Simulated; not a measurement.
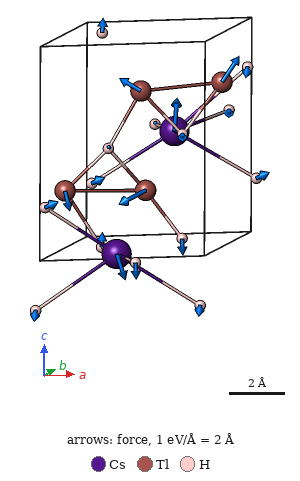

Starting geometry of solid CsTl2H3 (built on the CeAl2Cu3-65 type type) with the computed forces as blue arrows. The picture is a ball-and-stick view of the cell of the calculation, reduced to other axes, seen slightly off an axis. Lengths and directions refer to the drawn axes.

Case: shaken.

Theory: DFT, PBEsol, plane waves, PAW.

Input
```yaml
crystal:
  lattice:
    - [3.0806163942, -5.6765445581, 0.0402412368]
    - [3.0889310714, 5.6810868284, -0.0284925937]
    - [0.0148908901, -0.0475916847, 7.8865079974]
  atoms:
    - { symbol: Cs, position: [0.5186683727, 0.5385107949, -0.0196247452] }
    - { symbol: Tl, position: [0.036391263, 0.5278754213, 0.2734366244] }
    - { symbol: Tl, position: [0.5332693291, 0.0394628038, 0.245493436] }
    - { symbol: H, position: [0.2639657845, 0.7671700469, -0.0016850566] }
    - { symbol: H, position: [0.7750501577, 0.2781681563, -0.0312227234] }
    - { symbol: H, position: [0.049282343, 0.0142879849, 0.227299352] }
    - { symbol: Cs, position: [0.4805595953, 0.4616561691, 0.5176995049] }
    - { symbol: Tl, position: [-0.0558214064, 0.5213514414, 0.7471618817] }
    - { symbol: Tl, position: [0.481387465, -0.0080472649, 0.7307871999] }
    - { symbol: H, position: [0.2499471637, 0.7175482785, 0.5341173653] }
    - { symbol: H, position: [0.7986979399, 0.2682425831, 0.4791378943] }
    - { symbol: H, position: [-0.0334823383, -0.0311530371, 0.751677247] }
kpoints:
  mp_grid: { grid: [4, 4, 2] }
hamiltonian:
  xc: pbesol
scf:
  occupations: { method: fermi_dirac, width: 0.05 }
relax:
  f_tol: 0.01
  cell: {}
  max_steps: 120
output:
  write_density: true
  write_potential: true
  elf: true
  volumetric_format: npy
```

Is this structure relaxed? If not, where do the atoms go?

It isn't relaxed: the largest force vector, on Cs7, is 0.74 eV/Å. The final displacements follow the starting forces only in part (cosine between the two patterns 0.32). The energy falls by 328 meV per atom in 31 accepted moves (34 points after the start). Largest force component: 0.58 eV/Å at the start, 0.0047 eV/Å at the end. The pressure goes from 0.47 to 0.00 GPa. The line search rejected the trial step at point 19 of the run, counted from 0. At 2 points the geometry stayed and the basis and grid were re-selected for the new cell (energy shift of 1.0 meV per atom at most each time). H4 moves most relative to the cell: 2.27 Å along [−1 1 1]. Largest moves by element: H 2.27 Å, Tl 1.31 Å, Cs 1.24 Å. The volume changes by −0.1 %, with a 6.170 → 6.716 Å (+8.9 %), b 6.459 → 5.380 Å (−16.7 %), c 7.887 → 8.327 Å (+5.6 %), α 89.3° → 89.1°, β 89.8° → 88.8°, γ 61.6° → 66.6°. Near-neighbour distances that change, for instance: Cs1–H11 5.565 → 3.140 Å, Cs1–H6 3.686 → 5.947 Å, H4–Cs7 5.461 → 3.266 Å, Cs1–H4 2.748 → 4.851 Å. New near contacts form: Cs1–H11 (5.57 → 3.14 Å), Cs1–H4 (another periodic image) (4.32 → 3.16 Å), Cs1–H5 (4.14 → 3.28 Å), Cs7–H10 (4.30 → 3.29 Å). Near contacts open: Cs1–H4 (2.75 → 4.85 Å). Among the angles between lasting bonds that change: H5–Cs1–H12 87.9° → 102.1°. The space group stays P1 (No. 1).

Timing: the PBEsol relaxation behind this (12 atoms in its input) needed 3.3 min (wall time) on one NVIDIA H100 GPU, with 2 threads of AMD EPYC 7R13 (Zen 3). The host was shared with other jobs. The program was a development build.
